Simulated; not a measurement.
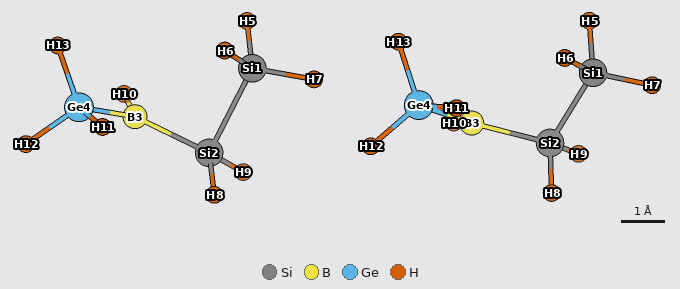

Two geometries of BGeSi2H9 (coarse preliminary run), drawn at one scale. One is the start of a relaxation, the other its converged end. A ball-and-stick model, seen from a free direction.

These are results of RKS PBE-D4/def2-SVP, not measurements. (force threshold 0.03 eV/Å; at most 200 steps)

Q: Which geometry has the lower energy?

A: The left one is the relaxed one. The start comes from a force field. After 11 geometry steps the energy has fallen by 13.8 kcal/mol. The largest force component goes from 2.1 to 0.026 eV/Å. The largest move after the best rigid fit is that of H10, 0.73 Å. By element the largest moves are H 0.73 Å, Si 0.23 Å, B 0.17 Å, Ge 0.11 Å. Some distances before and after: Si1–Si2 2.170 → 2.389 Å, B3–Ge4 1.983 → 2.062 Å, Ge4–H11 1.625 → 1.553 Å, Ge4–H12 1.500 → 1.559 Å. Among the angles between lasting bonds that change: Si1–Si2–B3 109.1° → 93.7°, B3–Si2–H9 110.1° → 119.9°, B3–Si2–H8 107.8° → 117.5°. Among other motions, groups turn about Si2–B3 by about 30°. Cost: 21 s on 4 threads of Arm Neoverse V1, with other jobs on the host.
